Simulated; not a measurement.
# Random alloy of the monoclinic HfO2 with Si on Hf sites line, x = 0.0938 (96 atoms) under strain

Aim: relax random alloy of the monoclinic HfO2 with Si on Hf sites line, x = 0.0938 (96 atoms), then change its volume and shape to read moduli from the stress.

Calculated with an electronic-structure code; Kohn-Sham DFT, r2SCAN, PAW (set soft_2), plane waves.

### 1. The structure

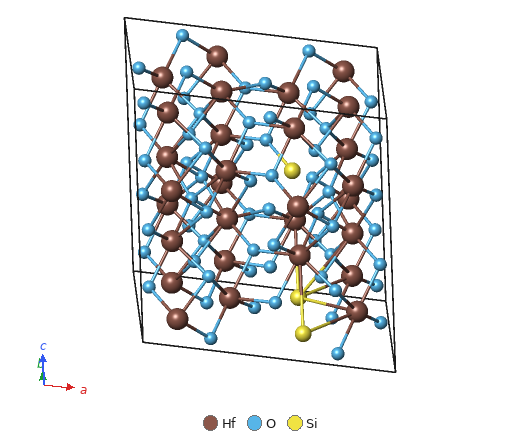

The starting structure, seen slightly off an axis (hafnium brown, oxygen blue, silicon yellow).

The cell holds 96 atoms: 29 Hf, 64 O and 3 Si. Cell: a = 10.212 Å, b = 10.312 Å, c = 10.570 Å, α = 90.0°, β = 99.6°, γ = 90.0°. It derives from HfO2 (monoclinic HfO2 with Si on Hf sites) and SiO2, repeated 2×2×2. Monoclinic HfO2 with Si on Hf sites: 96 atoms, 3 of 32 Hf sites given to Si at random, cell and internal coordinates interpolated linearly between the end members (Vegard's rule); not relaxed, displaced by a Gaussian of 0.02 Å. Lattice constants are starting values near those of PBE.

What the set-up can't give: Only the Γ point is sampled. No spin–orbit coupling is included, so levels derived from the heavy atoms are approximate.

### 2. Single point at the start

The forces at the start show how far the geometry lies from a minimum of this functional.

File input.yaml:

```yaml
crystal:
  lattice:
    - [10.21236, 0.0, 0.0]
    - [0.0, 10.3117, 0.0]
    - [-1.76274, 0.0, 10.42197]
  atoms:
    - { symbol: Hf, position: [0.14076, 0.01866, 0.10299] }
    - { symbol: Hf, position: [0.35939, 0.27153, 0.14158] }
    - { symbol: Hf, position: [0.36577, 0.47867, 0.39661] }
    - { symbol: Hf, position: [0.13658, 0.23299, 0.35005] }
    - { symbol: O, position: [0.03674, 0.16526, 0.17568] }
    - { symbol: O, position: [0.46056, 0.41567, 0.07482] }
    - { symbol: O, position: [0.46272, 0.33513, 0.32439] }
    - { symbol: O, position: [0.03941, 0.08575, 0.42446] }
    - { symbol: O, position: [0.22622, 0.37767, 0.23976] }
    - { symbol: O, position: [0.27384, 0.12848, 0.01102] }
    - { symbol: O, position: [0.27392, 0.12023, 0.25868] }
    - { symbol: O, position: [0.22284, 0.3697, 0.48998] }
    - { symbol: Hf, position: [0.13611, 0.0203, 0.60719] }
    - { symbol: Hf, position: [0.36341, 0.26948, 0.6443] }
    - { symbol: Hf, position: [0.3608, 0.48343, 0.8961] }
    - { symbol: Hf, position: [0.1372, 0.23052, 0.85803] }
    - { symbol: O, position: [0.03733, 0.1672, 0.67408] }
    - { symbol: O, position: [0.46219, 0.41378, 0.57583] }
    - { symbol: O, position: [0.46287, 0.33514, 0.82811] }
    - { symbol: O, position: [0.03912, 0.08455, 0.9252] }
    - { symbol: O, position: [0.22319, 0.38143, 0.74098] }
    - { symbol: O, position: [0.27489, 0.12995, 0.50985] }
    - { symbol: O, position: [0.27844, 0.12395, 0.76419] }
    - { symbol: O, position: [0.2216, 0.3682, 0.98903] }
    - { symbol: Hf, position: [0.13817, 0.52155, 0.10461] }
    - { symbol: Hf, position: [0.35856, 0.76926, 0.14759] }
    - { symbol: Hf, position: [0.36263, 0.98163, 0.39557] }
    - { symbol: Hf, position: [0.13749, 0.73051, 0.35479] }
    - { symbol: O, position: [0.03717, 0.66623, 0.17221] }
    - { symbol: O, position: [0.46411, 0.91624, 0.07867] }
    - { symbol: O, position: [0.46522, 0.83436, 0.32578] }
    - { symbol: O, position: [0.03577, 0.58482, 0.42365] }
    - { symbol: O, position: [0.22362, 0.87908, 0.23881] }
    - { symbol: O, position: [0.27727, 0.62813, 0.01235] }
    - { symbol: O, position: [0.27593, 0.62215, 0.2579] }
    - { symbol: O, position: [0.22452, 0.87244, 0.48817] }
    - { symbol: Hf, position: [0.13677, 0.51991, 0.60136] }
    - { symbol: Hf, position: [0.36258, 0.77149, 0.64435] }
    - { symbol: Hf, position: [0.36292, 0.9776, 0.89593] }
    - { symbol: Hf, position: [0.13472, 0.73233, 0.85478] }
    - { symbol: O, position: [0.03737, 0.6645, 0.67594] }
    - { symbol: O, position: [0.46726, 0.9124, 0.57887] }
    - { symbol: O, position: [0.46579, 0.83466, 0.8242] }
    - { symbol: O, position: [0.03849, 0.58365, 0.92234] }
    - { symbol: O, position: [0.22235, 0.88007, 0.74152] }
    - { symbol: O, position: [0.2739, 0.63001, 0.5078] }
    - { symbol: O, position: [0.27701, 0.62109, 0.75964] }
    - { symbol: O, position: [0.22455, 0.87269, 0.99144] }
    - { symbol: Si, position: [0.63881, 0.02012, 0.10415] }
    - { symbol: Hf, position: [0.86369, 0.2703, 0.14731] }
    - { symbol: Hf, position: [0.86199, 0.47543, 0.39799] }
    - { symbol: Hf, position: [0.642, 0.23101, 0.35381] }
    - { symbol: O, position: [0.53674, 0.16577, 0.17353] }
    - { symbol: O, position: [0.96047, 0.415, 0.07459] }
    - { symbol: O, position: [0.96365, 0.33342, 0.32745] }
    - { symbol: O, position: [0.53673, 0.08591, 0.42391] }
    - { symbol: O, position: [0.72858, 0.37532, 0.23876] }
    - { symbol: O, position: [0.77718, 0.1339, 0.00952] }
    - { symbol: O, position: [0.77603, 0.12056, 0.26256] }
    - { symbol: O, position: [0.72383, 0.37232, 0.48939] }
    - { symbol: Hf, position: [0.63542, 0.02046, 0.60497] }
    - { symbol: Hf, position: [0.86458, 0.26964, 0.64482] }
    - { symbol: Hf, position: [0.86345, 0.48062, 0.89654] }
    - { symbol: Hf, position: [0.63773, 0.2324, 0.85471] }
    - { symbol: O, position: [0.54095, 0.16815, 0.67476] }
    - { symbol: O, position: [0.95995, 0.41717, 0.57731] }
    - { symbol: O, position: [0.96446, 0.33603, 0.82573] }
    - { symbol: O, position: [0.53926, 0.08291, 0.92725] }
    - { symbol: O, position: [0.72134, 0.37559, 0.73683] }
    - { symbol: O, position: [0.7744, 0.12683, 0.51375] }
    - { symbol: O, position: [0.77523, 0.1184, 0.76214] }
    - { symbol: O, position: [0.72364, 0.3686, 0.99168] }
    - { symbol: Si, position: [0.63944, 0.51901, 0.1067] }
    - { symbol: Hf, position: [0.86267, 0.77299, 0.14696] }
    - { symbol: Hf, position: [0.8649, 0.98036, 0.39366] }
    - { symbol: Hf, position: [0.64248, 0.72909, 0.35362] }
    - { symbol: O, position: [0.53571, 0.66561, 0.17397] }
    - { symbol: O, position: [0.96399, 0.91728, 0.07994] }
    [... 12 atom lines left out ...]
    - { symbol: O, position: [0.96489, 0.83699, 0.82796] }
    - { symbol: O, position: [0.53845, 0.5823, 0.92183] }
    - { symbol: O, position: [0.72159, 0.88139, 0.73951] }
    - { symbol: O, position: [0.7781, 0.62748, 0.50916] }
    - { symbol: O, position: [0.77571, 0.62279, 0.76012] }
    - { symbol: O, position: [0.72497, 0.87103, 0.99034] }
kpoints:
  mp_grid: { grid: [1, 1, 1] }
hamiltonian:
  xc: r2scan
scf:
  occupations: { method: fixed }
output:
  forces: true
```

Command:

```sh
$ dft run input.yaml --threads 4 --pin off --max-ram 8192MiB --backend cpu --events-out ev --progress --plain --runs-dir out
```

Numbers of over 12 decimals in the logs are rounded to 6 here.

Output:

```text
Engine: dft, x86_64-unknown-linux-gnu
Pseudopotentials: kind: paw
Pseudopotential: Hf, paw, valence charge 26, recommended cutoff 500 eV (meta_gga), Hf.paw
Pseudopotential: O, paw, valence charge 6, recommended cutoff 500 eV (meta_gga), O.paw
Pseudopotential: Si, paw, valence charge 4, recommended cutoff 500 eV (meta_gga), Si.paw
[... 6 lines on functional and potentials left out ...]
Crystal: 96 atoms, lattice volume = 1097.504 Å³
Basis set: ecut = 500 eV, 27867 PW (Γ), exchange–correlation on 300×320×320 points (64 copies of the dense FFT grid, shifted against one another)
Bands: 690, of which v1, the nominal top of the filled ones, is band 575 counted from 1 (574 counted from 0)
Symmetry: 1 space group operations
Space group: P1 (ITA 1), of the structure as read, at distance tolerance 1.0e-4 Å
k-points: 1
[... 10 lines on functional and potentials left out ...]
Initial density: superposition of atomic densities (neutral atoms: chi_scale 0, normalization atom), corrected by the library's trained network
Initial wavefunctions: pseudopotential atomic-orbital guess
Functional: x = r2scan, c = r2scan; τ floored in thin density (d = 2e-4 eV/Å³)
SCF iter   1: F=—  HF=-494738.546371 eV  |F-HF|=—  |Δ(HF+E_count)|=         —  Δρ=1.14e-2  dr2=1.54e0  dr2_τ=6.27e0  ethr=1.77e-3  ⟨swp⟩=5.0  Hψ=1873  notcnv=0  defer=113
preconditioner: auto → Resta (q_TF=auto, 2.750 Å⁻¹)  ε∞=4.9  [insulator: Δε(μ)=2.818 eV  Ē_g=18.809 eV  n_scr=398 (ndim 8)  ℏωp=37.0 eV  f_vac=0.071  ε∞_Penn≈4.9]
SCF iter   2: F=—  HF=-494740.095345 eV  |F-HF|=—  |Δ(HF+E_count)|=    1.55e0  Δρ=6.09e-3  dr2=3.84e-1  dr2_τ=4.04e-2  ethr=1.34e-4  ⟨swp⟩=2.0  Hψ=1344  notcnv=0  defer=113
SCF iter   3: F=—  HF=-494740.053553 eV  |F-HF|=—  |Δ(HF+E_count)|=   4.18e-2  Δρ=3.59e-3  dr2=8.48e-2  dr2_τ=1.18e-2  ethr=3.34e-5  ⟨swp⟩=2.0  Hψ=978  notcnv=0  defer=113
SCF iter   4: F=—  HF=-494740.043237 eV  |F-HF|=—  |Δ(HF+E_count)|=   1.03e-2  Δρ=9.32e-4  dr2=8.76e-3  dr2_τ=1.45e-3  ethr=7.37e-6  ⟨swp⟩=3.0  Hψ=980  notcnv=0  defer=113
SCF iter   5: F=—  HF=-494740.042854 eV  |F-HF|=—  |Δ(HF+E_count)|=   3.82e-4  Δρ=2.69e-4  dr2=7.49e-4  dr2_τ=6.70e-5  ethr=7.62e-7  ⟨swp⟩=2.0  Hψ=1042  notcnv=0  defer=113
SCF iter   6: F=—  HF=-494740.042905 eV  |F-HF|=—  |Δ(HF+E_count)|=   5.10e-5  Δρ=1.21e-4  dr2=1.52e-4  dr2_τ=2.31e-5  ethr=6.51e-8  ⟨swp⟩=2.0  Hψ=1042  notcnv=0  defer=112
SCF iter   7: F=—  HF=-494740.042898 eV  |F-HF|=—  |Δ(HF+E_count)|=   6.93e-6  Δρ=3.42e-5  dr2=1.08e-5  dr2_τ=1.25e-6  ethr=1.32e-8  ⟨swp⟩=2.0  Hψ=1040  notcnv=0  defer=109
SCF iter   8: F=—  HF=-494740.040518 eV  |F-HF|=—  |Δ(HF+E_count)|=   2.38e-3  Δρ=1.44e-5  dr2=2.09e-6  dr2_τ=2.39e-7  ethr=9.40e-10  ⟨swp⟩=2.0  Hψ=1260  notcnv=0  defer=109
SCF iter   9: F=—  HF=-494740.040517 eV  |F-HF|=—  |Δ(HF+E_count)|=   2.56e-7  Δρ=5.90e-6  dr2=3.35e-7  dr2_τ=6.69e-8  ethr=1.81e-10  ⟨swp⟩=2.0  Hψ=1151  notcnv=0  defer=109
SCF iter  10: F=-494740.040517 eV  HF=-494740.040517 eV  |F-HF|=8.92e-8  |Δ(HF+E_count)|=   7.85e-8  Δρ=2.76e-6  dr2=7.18e-8  dr2_τ=1.39e-8  ethr=8.70e-12  ⟨swp⟩=5.0  Hψ=2418  notcnv=0
SCF 1 converged in 10 iterations: F = -494740.040517 eV  dr2 = 7.18e-8
  greatest PAW one-centre occupation: 0.999 electrons in one spin orbital (limit 2), on the Hf atom at site 39 (counted from 0), in its partial waves of l = 3
SCF converged after 10 iterations
Free energy (F): -494740.040517 eV
Harris-Foulkes:  -494740.040517 eV  (|F-HF|=8.92e-8)
Internal energy: -494740.040517 eV  (E = F + TS)
E sigma→0 (E₀):  -494740.040517 eV
Fermi energy:    13.186500 eV
--- Per-component energies (eV) ---
  E_band       = -1173.118309
  E_kinetic    = 23652.268479
  E_local      = -191016.165950  (includes V_loc(G=0)·N_el)
  E_nonlocal   = -33069.962433
  E_hartree    = 87479.882024
  E_xc         = -13087.846299
  E_vxc        = -15435.831563  (∫ρ·V_xc dr)
  E_paw        = -213405.319735  (= ΣΔE_a)
  E_vpaw       = 38883.923068  (= ΣTr[D̂ρ^β])
  E_aug_tail   = 0.066353  (compensation charges beyond the density's cutoff)
  E_vtau       = 852.836515  (kinetic-family band-sum trace: ∫τ·v_τ [+ j·A + Jᵃ·Aᵃ] dr)
  E_ewald      = -155300.013573
  E_core_change = 7.050616  (= ΣΔE_core)
  E_smearing   = -0.000000  (= −TS)
  E_closure    = -0.000000  (closes the sum)
  Σ components = -494740.040517   (vs F -494740.040517, Δ=0.00e0)
--- Forces (eV/Å), atoms counted from 1 ---
  atom   1  Hf    -0.23580710     0.55876446     0.71873336
  atom   2  Hf     0.61754196    -0.64020026     0.78128984
  atom   3  Hf    -0.70860173     0.00415595    -0.44972264
  atom   4  Hf     0.84850429    -0.77877186     0.78823829
  atom   5  O     -0.30748112     0.00258409    -0.56611410
  atom   6  O      2.63801084     1.59641868     0.79375416
  atom   7  O      0.80780017    -0.59425656    -0.01642587
  atom   8  O     -0.90594661    -0.49566689    -0.18698302
  atom   9  O     -0.53550260     0.39936564    -0.35280800
  atom  10  O      0.44911877    -0.07741112    -0.06863401
  atom  11  O      0.32706664     0.01324982     0.17682276
  atom  12  O      0.20923516     0.45995447    -0.05131727
  atom  13  Hf     0.74246538     0.57958930    -0.49664158
  atom  14  Hf    -0.60290124    -0.06787481     0.95474657
[...]
atom  95  O     -0.29847091    -0.41311515    -0.41956767
  atom  96  O     -0.64349717     1.10488396     0.82247045
  max |Σ_I F_I| component: 9.02e-5 eV/Å
```

Elapsed: 50 s, on 4 threads of Intel Xeon Platinum 8375C at 2.90GHz (Ice Lake), shared host; peak memory 4 GiB.

The r.m.s. force at the start is 0.78 eV/Å.

### 3. Cell and atoms relaxed

Cell and atoms are freed together, to release stress as well as forces.

File input.yaml:

```yaml
crystal:
  lattice:
    - [10.21236, 0.0, 0.0]
    - [0.0, 10.3117, 0.0]
    - [-1.76274, 0.0, 10.42197]
  atoms:
    [... the 96 atom lines of step 2 ...]
kpoints:
  mp_grid: { grid: [1, 1, 1] }
hamiltonian:
  xc: r2scan
scf:
  occupations: { method: fixed }
output:
  forces: true
relax:
  f_tol: 0.05
  max_steps: 150
  cell: {}
```

Output:

```text
[...]
Crystal: 96 atoms, lattice volume = 1097.504 Å³
Basis set: ecut = 500 eV, 27867 PW (Γ), exchange–correlation on 300×320×320 points (64 copies of the dense FFT grid, shifted against one another)
Bands: 690, of which v1, the nominal top of the filled ones, is band 575 counted from 1 (574 counted from 0)
Symmetry: 1 space group operations
[...]
k-points: 1
[...]
SCF iter   1: F=—  HF=-494738.546373 eV  |F-HF|=—  |Δ(HF+E_count)|=         —  Δρ=1.14e-2  dr2=1.54e0  dr2_τ=6.27e0  ethr=1.77e-3  ⟨swp⟩=5.0  Hψ=1873  notcnv=0  defer=113
[...]
SCF iter   9: F=—  HF=-494740.040517 eV  |F-HF|=—  |Δ(HF+E_count)|=   2.57e-7  Δρ=5.90e-6  dr2=3.35e-7  dr2_τ=6.69e-8  ethr=1.82e-10  ⟨swp⟩=2.0  Hψ=1151  notcnv=0  defer=109
SCF iter  10: F=-494740.040517 eV  HF=-494740.040517 eV  |F-HF|=8.93e-8  |Δ(HF+E_count)|=   7.85e-8  Δρ=2.76e-6  dr2=7.18e-8  dr2_τ=1.39e-8  ethr=8.70e-12  ⟨swp⟩=5.0  Hψ=2418  notcnv=0
SCF 1 converged in 10 iterations: F = -494740.040517 eV  dr2 = 7.18e-8
[...]
relax step   1: F+E_penalty+E_count = -494740.04051729 eV  Δ(F+E_penalty+E_count) = +0.000e0 eV  max|allowed force component| = 2.732e0 eV/Å  Δτ_max = 0.0000 Å  P = -2.040 GPa  Ω = 1097.504 Å³  (10 SCF iters, dr2 threshold 1.00e-7 eV, accepted)
[... from here on, the SCF cycles and remarks between the steps are left out ...]
relax step   2: F+E_penalty+E_count = -494744.74430962 eV  Δ(F+E_penalty+E_count) = -4.704e0 eV  max|allowed force component| = 1.947e0 eV/Å  Δτ_max = 0.1988 Å  P = -1.988 GPa  Ω = 1082.637 Å³  energy of the carried Pulay correction = +7.525e-3 eV  (8 SCF iters, dr2 threshold 9.60e-6 eV, accepted)
relax step   3: F+E_penalty+E_count = -494747.47196700 eV  Δ(F+E_penalty+E_count) = -2.728e0 eV  max|allowed force component| = 1.503e0 eV/Å  Δτ_max = 0.2000 Å  P = -0.749 GPa  Ω = 1077.546 Å³  energy of the carried Pulay correction = +1.013e-2 eV  (8 SCF iters, dr2 threshold 9.60e-6 eV, accepted)
relax step   4: F+E_penalty+E_count = -494749.50749196 eV  Δ(F+E_penalty+E_count) = -2.036e0 eV  max|allowed force component| = 9.728e-1 eV/Å  Δτ_max = 0.1952 Å  P = +0.744 GPa  Ω = 1073.750 Å³  energy of the carried Pulay correction = +1.207e-2 eV  (7 SCF iters, dr2 threshold 9.60e-6 eV, accepted)
relax step   5: F+E_penalty+E_count = -494750.53323635 eV  Δ(F+E_penalty+E_count) = -1.026e0 eV  max|allowed force component| = 4.415e-1 eV/Å  Δτ_max = 0.2000 Å  P = +0.890 GPa  Ω = 1078.098 Å³  energy of the carried Pulay correction = +9.843e-3 eV  (8 SCF iters, dr2 threshold 9.60e-6 eV, accepted)
relax step   6: F+E_penalty+E_count = -494751.00712252 eV  Δ(F+E_penalty+E_count) = -4.739e-1 eV  max|allowed force component| = 3.019e-1 eV/Å  Δτ_max = 0.2000 Å  P = +0.309 GPa  Ω = 1085.777 Å³  energy of the carried Pulay correction = +5.928e-3 eV  (8 SCF iters, dr2 threshold 9.60e-6 eV, accepted)
relax step   7: F+E_penalty+E_count = -494751.09445034 eV  Δ(F+E_penalty+E_count) = -8.733e-2 eV  max|allowed force component| = 8.679e-2 eV/Å  Δτ_max = 0.1358 Å  P = +0.010 GPa  Ω = 1090.472 Å³  energy of the carried Pulay correction = +3.547e-3 eV  (7 SCF iters, dr2 threshold 5.70e-6 eV, accepted)
relax step   8: F+E_penalty+E_count = -494751.10066569 eV  Δ(F+E_penalty+E_count) = -6.215e-3 eV  max|allowed force component| = 2.978e-2 eV/Å  Δτ_max = 0.0267 Å  P = +0.015 GPa  Ω = 1090.711 Å³  energy of the carried Pulay correction = +3.426e-3 eV  (7 SCF iters, dr2 threshold 4.71e-7 eV, accepted)
relax step   9: F+E_penalty+E_count = -494751.09685469 eV  Δ(F+E_penalty+E_count) = +3.811e-3 eV  max|allowed force component| = 2.974e-2 eV/Å  Δτ_max = 0.0000 Å  P = +0.018 GPa  Ω = 1090.711 Å³  stress off target by 3.14e-2 GPa  SCF on the basis re-selected at this cell (its energy is not comparable with the rows above)  (6 SCF iters)
basis re-selected at this cell: Δ(F+E_penalty+E_count) = +3.811e-3 eV, ΔP = +0.004 GPa vs the last step (what re-selecting the basis moved, of the pressure what is left beyond the Pulay correction that the steps carried, after the strain that the cell walked since its last selection, [...]
SCF converged after 6 iterations
Free energy (F): -494751.096855 eV
[...]
Internal energy: -494751.096855 eV  (E = F + TS)
E sigma→0 (E₀):  -494751.096855 eV
Fermi energy:    13.183051 eV
[...]
Σ components = -494751.096855   (vs F -494751.096855, Δ=0.00e0)
--- Forces (eV/Å), atoms counted from 1 ---
  atom   1  Hf     0.01694273    -0.00432720     0.01498766
  atom   2  Hf     0.00333883    -0.02374552     0.01307536
  atom   3  Hf     0.00506614     0.00803174    -0.00863177
  atom   4  Hf     0.01020574    -0.00981841     0.00270700
[...]
atom  96  O      0.00423891    -0.01456554    -0.00975935
  max |Σ_I F_I| component: 8.52e-5 eV/Å
--- Stress (GPa, compression-positive) ---
        0.010989      -0.012571      -0.000515
       -0.012572       0.023499       0.001037
       -0.000513       0.001038       0.020647
  P = ⅓ Tr σ = 0.0184 GPa (0.184 kbar)
--- Relaxed structure (8 steps of the walk, 8 accepted, 1 SCFs on fresh bases) ---
  F+E_penalty+E_count = -494751.09685469 eV   max|allowed force component| = 2.974e-2 eV/Å   (the final SCF, on the basis selected at the relaxed cell)
  cell:  # Å, volume = 1090.7115 Å³
    - [10.170007, 0.101782, 0.015268]
    - [0.102773, 10.198937, 0.103879]
    - [-1.739848, 0.087421, 10.515107]
  atoms:
    - { symbol: Hf, position: [0.134156, 0.022168, 0.104144] }
    - { symbol: Hf, position: [0.368395, 0.265367, 0.141429] }
    - { symbol: Hf, position: [0.361074, 0.474342, 0.392751] }
    - { symbol: Hf, position: [0.134908, 0.232280, 0.349570] }
[...]
- { symbol: O, position: [0.731459, 0.858751, 0.981670] }
```

Run time: 5.9 min. Hardware: 4 threads; peak memory 4 GiB; 22 min of CPU time.

The relaxation converged after 8 steps, with a largest force component of 0.030 eV/Å.

(Continued in part 2 of 3.)

[Logs are printed without paths, hosts, clocks, repeated set-up lines and the standing remarks that a program may print on its own settings, such as how far it seeks lower states.]

[Hosts, paths, dates, database ids (printed as entryN), source tags and the programs' standing remarks are cut or masked in the printed files.]
